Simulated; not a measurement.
Frequency calculation, with input and output: C₅H₆

- system: C₅H₆ (3-Penten-1-yne, (E)-)
- method: HF/STO-3G, RHF

The geometry was optimised with HF/STO-3G. Figures and captions count atoms from 1; the log counts them from 0 in places.

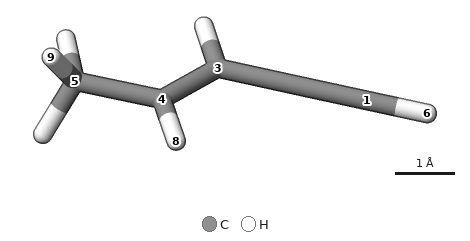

Fig. 1: The structure (stick view, seen at a tilt; atoms are numbered from 1 in the order of the input). Bond lengths as drawn: C–C 1.17 to 1.52 Å and C–H 1.06 to 1.09 Å.

The input
```yaml
crystal:
  periodic: [false, false, false]
  atoms:
    - {symbol: C, position_ang: [-1.429792, 1.971380, 1.815443]}
    - {symbol: C, position_ang: [-0.896408, 1.065354, 1.296509]}
    - {symbol: C, position_ang: [-0.234706, -0.062432, 0.656252]}
    - {symbol: C, position_ang: [0.236203, -0.029845, -0.574342]}
    - {symbol: C, position_ang: [0.928917, -1.195702, -1.258537]}
    - {symbol: H, position_ang: [-1.913823, 2.793602, 2.286243]}
    - {symbol: H, position_ang: [-0.142974, -0.961368, 1.256691]}
    - {symbol: H, position_ang: [0.139267, 0.874694, -1.166298]}
    - {symbol: H, position_ang: [1.939423, -0.918001, -1.551550]}
    - {symbol: H, position_ang: [0.390816, -1.480930, -2.160302]}
    - {symbol: H, position_ang: [0.983088, -2.056743, -0.600118]}
basis:
  gaussian: {orbitals: STO-3G}
hamiltonian: {xc: hf}
phonons: {temperatures: {t_min: 298.15, t_max: 298.15, t_step: 1}}
```

Run as:
```bash
dft run in.yaml --threads 1 --pin off --max-ram 3480MiB --events-out events.jsonl --progress --plain --runs-dir runs
```

Output
```
Functional definition: HF
  name "HF"
  exchange = exact_x
  correlation = 0
465 factors; integrals over basis functions are off by at most 1.1e-5 eV
mean field evaluation 1: about -5179.7348 eV, gradient 1.6e1 eV
mean field evaluation 2: about -5179.8158 eV, gradient 1.6e1 eV
mean field evaluation 4: about -5180.8507 eV, gradient 2.6e0 eV
mean field evaluation 8: about -5180.8683 eV, gradient 1.0e-2 eV
mean field -5180.86828760 eV, -190.3933978508 hartree, gradient 2.8e-5 eV, S^2 0.000000; 0 other end points of the search recorded, 0 dependent functions left out
the calculation of the forces begins
reference -5180.86828760 eV, -190.3933978508 hartree; 18, 18 occupied and 13, 13 virtual orbitals, 465 factors
these checks for a lower state are left out or cut short: stability, starts, cluster_reference, orbital_swaps, neighbouring_geometries, increment
465 factors; integrals over basis functions are off by at most 1.1e-5 eV
mean field evaluation 16: about -5180.8681 eV, gradient 2.2e-6 eV
mean field -5180.86812969 eV, -190.3933920475 hartree, gradient 2.2e-6 eV, S^2 0.000000; 0 other end points of the search recorded, 0 dependent functions left out
[... from here on the field's lines of each further geometry are left out, up to the last ...]
the calculation of the forces begins
reference -5180.86821893 eV, -190.3933953270 hartree; 18, 18 occupied and 13, 13 virtual orbitals, 465 factors
these checks for a lower state are left out or cut short: stability, starts, cluster_reference, orbital_swaps, neighbouring_geometries, increment
465 factors; integrals over basis functions are off by at most 1.1e-5 eV
mean field -5180.86821874 eV, -190.3933953201 hartree, gradient 2.2e-6 eV, S^2 0.000000; 0 other end points of the search recorded, 0 dependent functions left out
the calculation of the forces begins
reference -5180.86821874 eV, -190.3933953201 hartree; 18, 18 occupied and 13, 13 virtual orbitals, 465 factors
Total energy: -5180.86828760 eV, -190.3933978508 hartree
Atom 0 at    -1.429792     1.971380     1.815443 Å, force     0.000316    -0.000762    -0.000530 eV/Å
Atom 1 at    -0.896408     1.065354     1.296509 Å, force    -0.000301     0.001107     0.000497 eV/Å
Atom 2 at    -0.234706    -0.062432     0.656252 Å, force     0.000054    -0.000218     0.000962 eV/Å
Atom 3 at     0.236203    -0.029845    -0.574342 Å, force     0.000100     0.000199    -0.001004 eV/Å
Atom 4 at     0.928917    -1.195702    -1.258537 Å, force     0.000172     0.000196     0.000236 eV/Å
Atom 5 at    -1.913823     2.793602     2.286243 Å, force     0.000063    -0.000049     0.000081 eV/Å
Atom 6 at    -0.142974    -0.961368     1.256691 Å, force    -0.000422    -0.000218    -0.000093 eV/Å
Atom 7 at     0.139267     0.874694    -1.166298 Å, force    -0.000240     0.000033    -0.000037 eV/Å
Atom 8 at     1.939423    -0.918001    -1.551550 Å, force     0.000182    -0.000195    -0.000124 eV/Å
Atom 9 at     0.390816    -1.480930    -2.160302 Å, force    -0.000123    -0.000039    -0.000008 eV/Å
Atom 10 at     0.983088    -2.056743    -0.600118 Å, force     0.000200    -0.000054     0.000020 eV/Å
Dipole moment:     0.074193    -0.073952    -0.120458 e Å
Vibrations: 177.86 195.35 196.01 441.41 533.64 628.68 925.39 945.21 962.46 1055.72 1175.02 1201.69 1275.97 1314.18 1522.40 1539.03 1723.97 1814.21 1821.09 2056.46 2671.38 3559.59 3696.15 3711.66 3725.55 3755.58 3946.94 cm⁻¹, zero-point energy 2.887134 eV
```

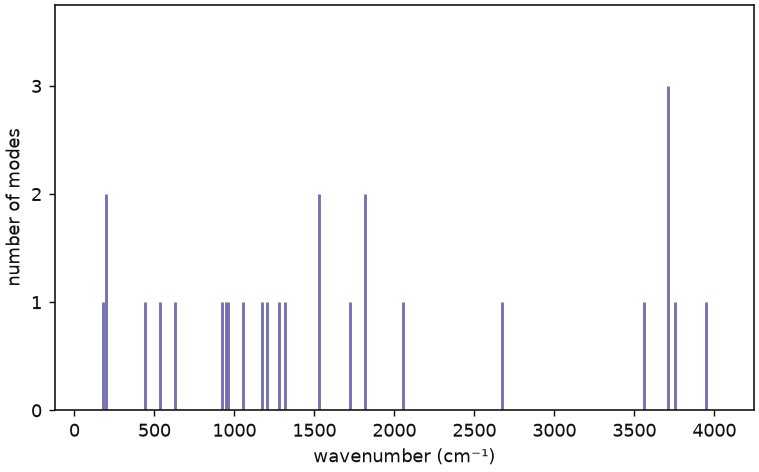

Fig. 2: Harmonic vibrational wavenumbers from the force constants; neighbouring modes closer than 17 cm⁻¹ are counted in one stick. 27 modes from 178 to 3947 cm⁻¹, none imaginary.

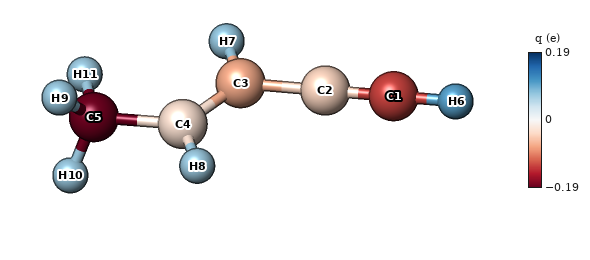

Fig. 3: Mulliken charges, as the colour of each atom (ball-and-stick view, seen at a tilt; atoms are numbered from 1 in the order of the input; Mulliken charges depend strongly on the basis). By element: C −0.18 to −0.03 and H +0.07 to +0.10 e.

Summary

```tsv
quantity	value
outcome	converged
total energy	−190.393398 hartree
basis functions	31
largest force	0.001 eV/Å
zero-point energy	0.106100 hartree
dipole moment	0.77 D
wavenumbers, lowest and highest	178 and 3947 cm⁻¹
hardware	1 thread of Arm Neoverse V1, 24 GiB of memory available, shared host
wall time	35 s
peak memory	0.082 GiB
```
